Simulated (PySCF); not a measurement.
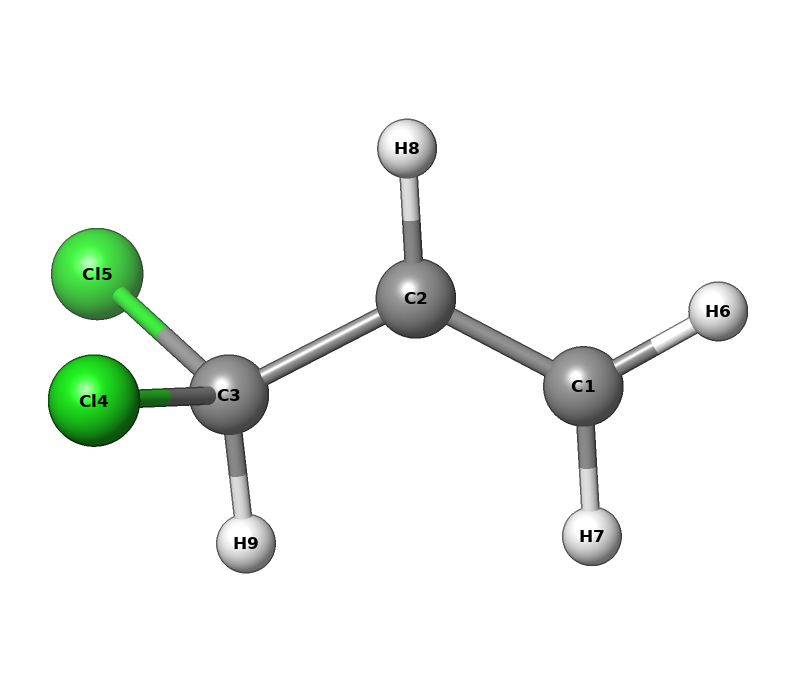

The computed structure is the end point of a PBE0-D3(BJ)/def2-SVP optimisation. No frequency run is at hand to confirm it as a minimum. Properties computed with B3LYP/pcJ-1 indirect spin-spin coupling, non-relativistic, gas phase (PySCF 2.14.0). Isotopes: 13C, 1H.

Give the spin–spin coupling constants of these pairs, with the number of bonds between them: C1/H6, C1/C2, C2/C3, C2/H7, C3/H8, H6/H7, C3/H6, H8/H9.

```json
{"pair": "C1, H6", "bonds apart": "1", "J (Hz)": "173.7"}
{"pair": "C1, C2", "bonds apart": "1", "J (Hz)": "82.0"}
{"pair": "C2, C3", "bonds apart": "1", "J (Hz)": "53.6"}
{"pair": "C2, H7", "bonds apart": "2", "J (Hz)": "−2.6"}
{"pair": "C3, H8", "bonds apart": "2", "J (Hz)": "0.7"}
{"pair": "H6, H7", "bonds apart": "2", "J (Hz)": "1.0"}
{"pair": "C3, H6", "bonds apart": "3", "J (Hz)": "20.5"}
{"pair": "H8, H9", "bonds apart": "3", "J (Hz)": "11.3"}
```

Time and hardware: the B3LYP/pcJ-1 indirect spin-spin coupling run behind this (9 atoms in its input) took 29 s on one thread (processor not recorded).
